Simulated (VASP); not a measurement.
# A slab model of blue phosphorene bilayer, AA, part 3 of 3

Aim: model blue phosphorene bilayer, AA by a slab and find how far its highest filled level lies below the vacuum.

VASP 6.6.1; LDA; plane waves and PAW (P).

So far. Step 3 (Potential and states of the slab): The vacuum level lies 5.79 eV above the highest filled level at the upper face; both faces agree, as the slab has next to no dipole. Step 4 (The slab in a field, field -0.1): Energy at zero smearing: -23.77097 eV.

**5. The slab in a field, field 0.1**

Contents of INCAR:

```
SYSTEM = P
PREC = Normal
ENCUT = 340
EDIFF = 1E-06
NELM = 120
ISMEAR = -1
SIGMA = 0.05
LREAL = .FALSE.
ALGO = Fast
GGA = CA
NBANDS = 16
LORBIT = 11
LWAVE = .FALSE.
LCHARG = .FALSE.
KPAR = 2
IDIPOL = 3
LDIPOL = .TRUE.
DIPOL = 0.5 0.5 0.5
EFIELD = 0.1
LVHAR = .TRUE.
```

Contents of POSCAR:

```
P
1.0
    3.2183257771      0.0000000000      0.0000000000
   -1.6091628885      2.7871518806      0.0000000000
    0.0000000000      0.0000000000     23.6800000000
P
4
Direct
    0.6666666667      0.3333333333      0.3801812730
    0.3333333333      0.6666666667      0.4323969773
    0.6666666667      0.3333333333      0.5676030227
    0.3333333333      0.6666666667      0.6198187270
```

Contents of KPOINTS:

```
Automatic mesh
0
Gamma
12 12 1
0 0 0
```

Potentials, in the order of the species: P (LDA family, release 64).

Command:

```
mpirun -np 2 vasp_std
```

What it wrote:

```text
[... set-up lines as in an earlier step ...]
 entering main loop
       N       E                     dE             d eps       ncg     rms          rms(c)
DAV:   1     0.101140483554E+03    0.10114E+03   -0.57790E+03   608   0.671E+02
DAV:   2    -0.143416174281E+02   -0.11548E+03   -0.10968E+03   896   0.150E+02
DAV:   3    -0.238903794903E+02   -0.95488E+01   -0.94943E+01   808   0.521E+01
DAV:   4    -0.240908854467E+02   -0.20051E+00   -0.20026E+00   936   0.903E+00
DAV:   5    -0.240955243501E+02   -0.46389E-02   -0.46377E-02   896   0.123E+00    0.108E+01
RMM:   6    -0.238600916567E+02    0.23543E+00   -0.15447E-01   643   0.177E+00    0.641E+00
RMM:   7    -0.237705411588E+02    0.89550E-01   -0.29412E-01   680   0.251E+00    0.308E-01
RMM:   8    -0.237709443968E+02   -0.40324E-03   -0.29347E-02   756   0.111E+00    0.238E-01
RMM:   9    -0.237704476550E+02    0.49674E-03   -0.56828E-03   791   0.498E-01    0.102E-01
RMM:  10    -0.237706581625E+02   -0.21051E-03   -0.10693E-03   892   0.210E-01    0.679E-02
RMM:  11    -0.237708373012E+02   -0.17914E-03   -0.15017E-04   810   0.715E-02    0.527E-02
RMM:  12    -0.237708321490E+02    0.51522E-05   -0.34064E-05   806   0.321E-02    0.643E-03
RMM:  13    -0.237708842358E+02   -0.52087E-04   -0.14548E-05   771   0.188E-02    0.161E-02
RMM:  14    -0.237709417087E+02   -0.57473E-04   -0.10473E-05   676   0.120E-02    0.671E-03
RMM:  15    -0.237709652894E+02   -0.23581E-04   -0.30402E-06   596   0.693E-03    0.185E-03
RMM:  16    -0.237709733427E+02   -0.80533E-05   -0.10586E-06   551   0.432E-03    0.146E-03
RMM:  17    -0.237709767886E+02   -0.34459E-05   -0.29394E-07   426   0.255E-03    0.600E-04
RMM:  18    -0.237709783056E+02   -0.15170E-05   -0.90088E-08   313   0.178E-03    0.527E-04
RMM:  19    -0.237709791892E+02   -0.88363E-06   -0.45135E-08   244   0.148E-03
   1 F= -.23770979E+02 E0= -.23770974E+02  d E =-.109080E-04
```

Wall time 5.4 s (2 MPI ranks of Intel Xeon 6975P-C (Granite Rapids), shared host); peak memory 0.28 GiB; 9.7 s of CPU time.

Parts of OUTCAR (step 5):

```text
   NELECT =      20.0000    total number of electrons

 dipolmoment           0.000000      0.000000      0.037756 electrons x Angstroem

 E-fermi :  -1.1515

 k-point     1 :       0.0000    0.0000    0.0000
  band No.  band energies     occupation
    ...
      6      -2.2965      2.00000
      7      -2.2965      2.00000
      8      -2.2200      2.00000
      9      -2.2200      2.00000
     10      -1.8228      2.00000
     11       1.7556      0.00000
     12       1.7556      0.00000
     13       1.8226      0.00000
     14       1.8226      0.00000
     15       1.9039      0.00000
    ...

  Total       -0.0335562     -0.0335562     -0.0967343     -0.0000000      0.0000000      0.0000000
  in kB       -0.2531109     -0.2531109     -0.7296573     -0.0000000      0.0000000      0.0000000
  external PRESSURE =      -0.4119597 kB  Pullay stress =       0.0000000 kB

 POSITION                                       TOTAL-FORCE (eV/Angst)
 -----------------------------------------------------------------------------------
      1.60916      0.92905      9.00269        -0.000000      0.000000     -0.004471
     -0.00000      1.85810     10.23916         0.000000      0.000000      0.019553
      1.60916      0.92905     13.44084        -0.000000      0.000000     -0.019842
     -0.00000      1.85810     14.67731        -0.000000      0.000000      0.004759
 -----------------------------------------------------------------------------------
    total drift:                                0.000000     -0.000000     -0.000330

  FREE ENERGIE OF THE ION-ELECTRON SYSTEM (eV)
  ---------------------------------------------------
  free  energy   TOTEN  =       -23.7709791892 eV

  energy  without entropy=      -23.7709682813  energy(sigma->0) =      -23.77097374

 vacuum level on the upper side and lower side of the slab         3.359         4.876

[... 8 parts as in an earlier step ...]

[... 9 further parts left out ...]
```

This step gave:

| Item | Value |
| --- | --- |
| Fermi energy | -1.151 eV |
| dipole moment | 0, 0, 0.03776 e·Å |
| gap on the k-mesh | 0.927 eV |

The planar average of the electrostatic potential oscillates, so the rows of the table below give means over windows of 2.19 Å about each position, cut where the curve ends. Its maxima inside the range that stand out by 2 % of the span (Å: eV): 0.4: 6.03, 9.6: -10.8, 11.8: 4.30, 14.0: -10.8, 17.2: 5.07. Its minima: 9.1: -15.4, 10.2: -15.5, 13.5: -15.5, 14.6: -15.4, 23.2: 4.51.

Zero at the Fermi level. The planar average of the electrostatic potential by height; means over each step:

```
height (Å)  planar average of the electrostatic potential (eV)
      1.09                                                5.90
      3.29                                                5.74
      5.48                                                5.52
      7.67                                                1.63
      9.86                                               -12.2
     12.05                                                1.01
     14.24                                               -12.5
     16.43                                                3.90
     18.62                                                4.97
     20.81                                                4.75
     23.00                                                4.60
```

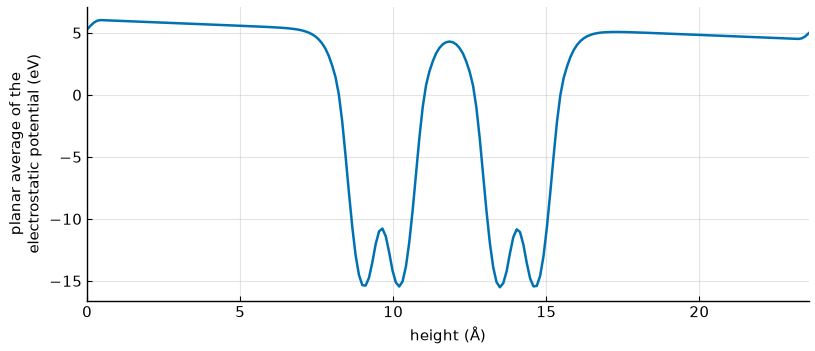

Planar average of the electrostatic potential, plotted against height.

Energy at zero smearing: -23.77097 eV.

**6. Derived quantities**

This step: slab, LDA; plane waves and PAW (VASP 6.6.1).

No new run; the numbers come from the runs before.

This step gave:

- polarisability per area of the slab or monolayer: 0.6061 Å
- ionisation potential at the upper face: 5.787 eV

VASP counts both for electrons: a positive EFIELD is a field along -c, and a positive dipole, in electrons times A, points along -c. Field, by row:

```
EFIELD (eV/Å)  dipole along z (e Å)  energy change (eV)
         -0.1              -0.03775           -0.001891
            0                     0                   0
          0.1               0.03776           -0.001891
```

The polarisability is the slope of the dipole against the field, as a volume for each unit of area.

**7. Summary of results**

```json
{
 "ionisation potential of the clean slab": "5.79 eV",
 "polarisability per area of the slab or monolayer": "0.606 Å"
}
```

The ionisation potential is 5.79 eV at both faces. The atoms hardly moved within the symmetry of the start. Semilocal band edges put the ionisation potential too low and the gap too small. The slab has a gap, so the level below the vacuum is counted from the highest filled level.

[Lines on the potential files, build, host, timing and source positions are cut from VASP's logs without a mark.]

[Logs are printed without paths, hosts, clocks, repeated set-up lines and the standing remarks that a program may print on its own settings, such as how far it seeks lower states.]

[Hosts, paths, dates, database ids (printed as entryN), source tags and the programs' standing remarks are cut or masked in the printed files.]

[Runs that stopped without an error message from VASP are left out.]

[In band tables of VASP the shares of atoms and orbitals are scaled to a sum of 1 inside the atoms' spheres.]
